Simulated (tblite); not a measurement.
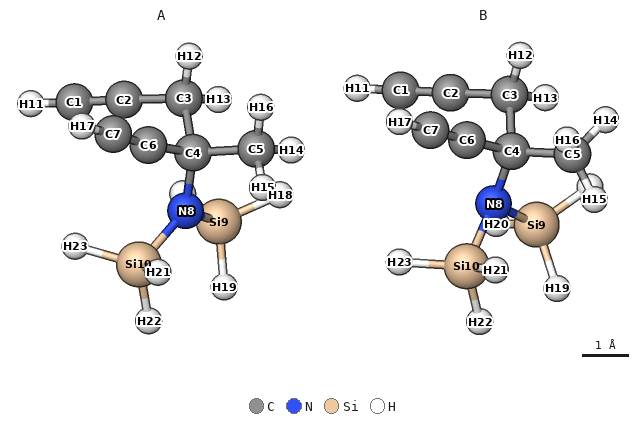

Two geometries of C$_{7}$H$_{13}$NSi$_{2}$, drawn at one scale. One is the start of a relaxation, the other its converged end. The picture is a ball-and-stick view, seen from a free direction.

These are results of GFN2-xTB geometry optimisation, gas phase in tblite 0.8.0, not measurements. 

### Which one is relaxed?

Structure A is the relaxed one. H16 moves most after the best rigid fit: 0.91 Å. By element the largest moves are H 0.91 Å, N 0.36 Å, C 0.28 Å, Si 0.15 Å. Some distances before and after: C6–Si10 2.904 → 2.818 Å, C4–N8 1.413 → 1.459 Å, C5–H14 1.132 → 1.087 Å, C4–C5 1.495 → 1.537 Å. Among the angles between lasting bonds that change: Si9–N8–Si10 113.3° → 123.1°, H19–Si9–H20 105.1° → 111.0°, C5–C4–N8 115.9° → 110.2°. Among other motions, groups turn about C4–C5 by about 50°. After 87 geometry steps the energy has fallen by 14.9 kcal/mol.

Timing: the GFN2-xTB geometry optimisation behind this (23 atoms in its input) needed 1.8 s (wall time) on one thread of Arm Neoverse N1, with a peak memory of 0.18 GiB. The host was shared, so the time is rough.
